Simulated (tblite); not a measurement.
```xyz
14
charge 0, multiplicity 1
C    -1.7696   -1.3646    0.5430
O    -0.6932   -0.6867   -0.0503
C    -0.5491    0.6510    0.3963
Si    0.9586    1.2893   -0.5965
B     2.3870   -0.0828   -0.4483
F     3.0008   -0.6284   -1.4813
F     2.8432   -0.5523    0.6977
H    -2.7209   -0.8646    0.3218
H    -1.7806   -2.3697    0.1255
H    -1.6480   -1.4216    1.6322
H    -0.3819    0.6724    1.4824
H    -1.4670    1.2190    0.1998
H     0.5088    1.5344   -1.9724
H     1.3113    2.6042   -0.0320
```

Describe the molecule in this file.

It has 14 atoms: 2 carbon, 7 hydrogen, 1 boron, 2 fluorine, 1 oxygen and 1 silicon (C₂H₇BF₂OSi). SMILES: `COC[SiH2]B(F)F`. It has no ring. Among its groups: ether, Si–H bond. The point group is C1. Coordination: 2 C tetrahedral; 1 O bent; 1 Si tetrahedral; 1 B trigonal planar.

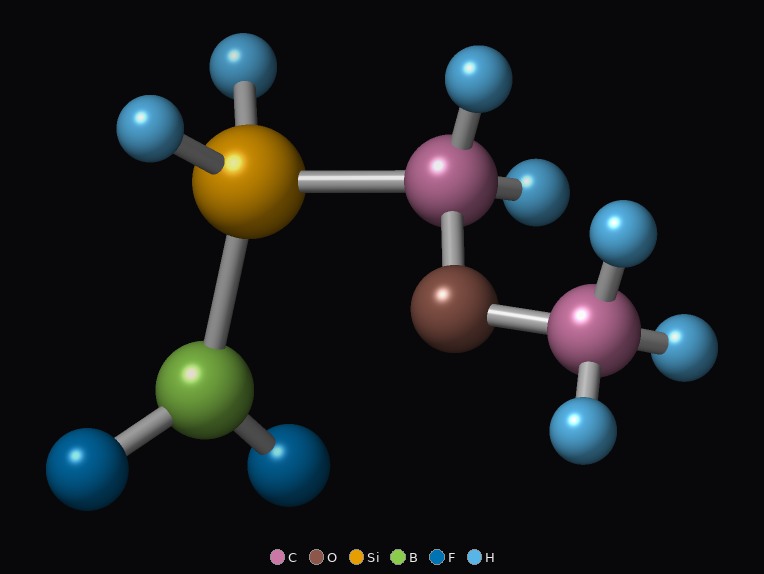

Source: calculation with tblite.

Run time: the GFN2-xTB harmonic vibrations run behind this (14 atoms in its input) took 0.64 s of wall time on one thread of Arm Neoverse N1, with a peak memory of 0.18 GiB. The host was shared with other jobs.
